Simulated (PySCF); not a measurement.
**C7H13AlBN (SMILES CB(C)c1ccc[n+]([AlH3-])c1): density, localisation and related maps**

| atom | x (Å) | y (Å) | z (Å) |
| --- | --- | --- | --- |
| C | -2.9832 | -0.7454 | 0.2491 |
| B | -1.8296 | 0.3046 | 0.0473 |
| C | -2.0782 | 1.8525 | 0.1274 |
| C | -0.3882 | -0.2055 | -0.3129 |
| C | -0.1471 | -1.1313 | -1.3354 |
| C | 1.1419 | -1.5529 | -1.6165 |
| C | 2.1834 | -1.0512 | -0.8552 |
| N | 1.9679 | -0.1860 | 0.1225 |
| Al | 3.2409 | 0.6492 | 1.4018 |
| C | 0.7389 | 0.2262 | 0.3809 |
| H | -2.6337 | -1.7387 | 0.5207 |
| H | -3.7187 | -0.4302 | 0.9851 |
| H | -3.5277 | -0.8489 | -0.6912 |
| H | -3.0662 | 2.1307 | 0.4833 |
| H | -1.3399 | 2.3338 | 0.7665 |
| H | -1.9449 | 2.3069 | -0.8546 |
| H | -0.9767 | -1.5099 | -1.9146 |
| H | 1.3362 | -2.2603 | -2.4075 |
| H | 3.2155 | -1.3324 | -1.0099 |
| H | 4.5933 | 0.0612 | 0.8549 |
| H | 2.9027 | 2.1683 | 1.1262 |
| H | 2.6298 | 0.0594 | 2.7354 |
| H | 0.6790 | 0.9268 | 1.2067 |

Geometry: GFN2-xTB.

The calculation used PBE0/pcSseg-1, SCF density, gas phase, non-relativistic in PySCF.

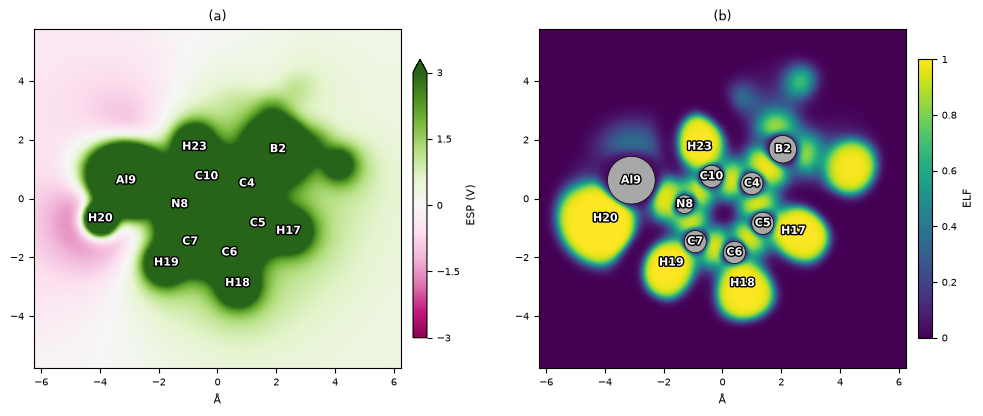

Figure 1. (a) molecular electrostatic potential; (b) electron localisation function on the plane of atoms C7, C6 and H18. Grey discs cover the atomic cores in the ELF map.

**Describe what can be read from this map.**

The plane passes through B, C, N, Al and H nuclei. C–N (1.32 Å): the ELF peaks at about 0.95 between the atoms; a covalent bond. C–C (1.38 Å): the ELF peaks at about 0.95 between the atoms: localised, covalent bonding. C–B (1.57 Å): the ELF peaks at about 1 between the atoms; a covalent bond. Al–N (1.99 Å): the ELF peaks at about 0.95 in the valence shell of N, 0.7 Å from its nucleus, and is about 0.70 at the midpoint. C–H (1.08 Å): the ELF climbs to about 1 towards the hydrogen, as it does in any bond to H: an ordinary covalent bond to hydrogen. In this plane, outside the dense part of the molecule, the potential is most negative (−1.5 V) near H20.

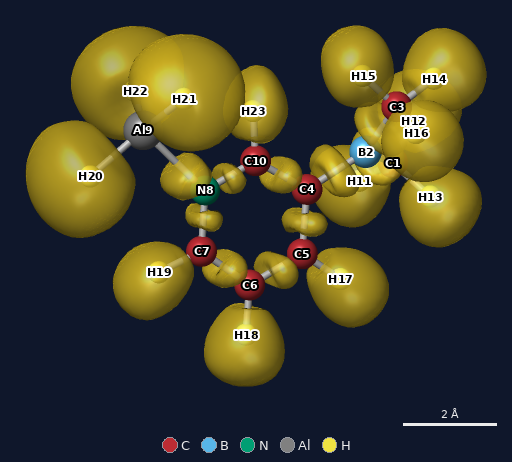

Figure 2. Isosurface of the electron localisation function at 0.8 (yellow), seen at a tilt. Only the valence region is drawn (cores and ρ < 0.01 e/Å³ removed).

**What do the ELF domains correspond to?**

The ELF exceeds this value in three regions between bonded B–C atoms (shared pairs), four regions between bonded C–C atoms (shared pairs), two regions between bonded C–N atoms (shared pairs), 13 regions around hydrogen nuclei and one lobe of the valence shell of N pointing towards Al.

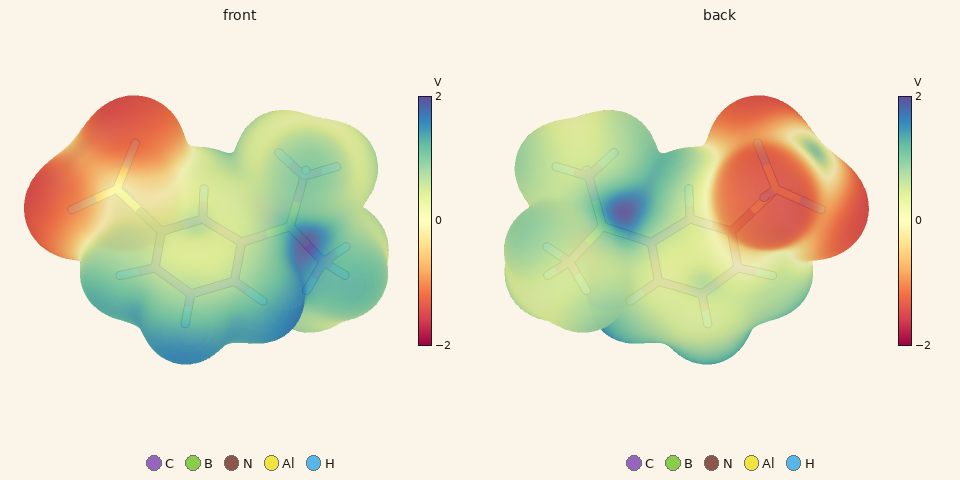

Figure 3. The molecular electrostatic potential painted on the density surface at 0.002 e/bohr³, seen from the front and from behind; the colour scale runs from red (negative) to blue (positive).

**Describe the electrostatic potential map.**

The most negative region (about −1.5 V, or −35 kcal/mol for a unit charge) lies over H20, H21 and H22, the most positive (about +1.9 V, or +44 kcal/mol for a unit charge) over B2.

Run time: the PBE0/pcSseg-1 NMR shielding run behind this (23 atoms in its input) needed 2.5 min (wall time) on one thread of Arm Neoverse N1, with a peak memory of 1.1 GiB. The host was shared with other jobs.
